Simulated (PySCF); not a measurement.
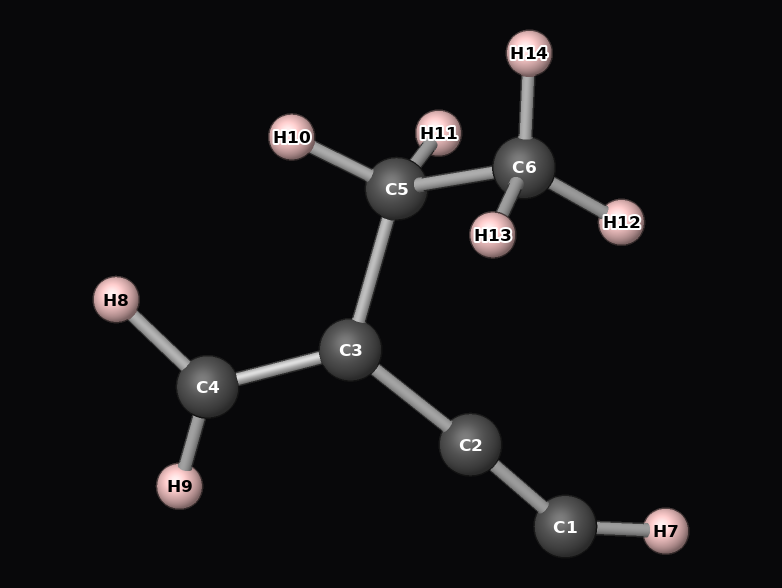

The questions are on isotropic NMR shieldings of the C atoms. Geometry: a frame of a GFN2-xTB molecular-dynamics simulation, not a minimum. Level of theory: GIAO PBE0/pcSseg-1 NMR shielding, non-relativistic, gas phase (PySCF 2.14.0).

List the isotropic NMR shieldings of the C atoms.

```
atom  σ (ppm)
  C1     97.0
  C2     80.2
  C3     50.0
  C4     58.5
  C5    150.3
  C6    167.4
```

The PBE0/pcSseg-1 NMR shielding run behind this (14 atoms in its input) took 30 s of wall time on one thread (processor not recorded).
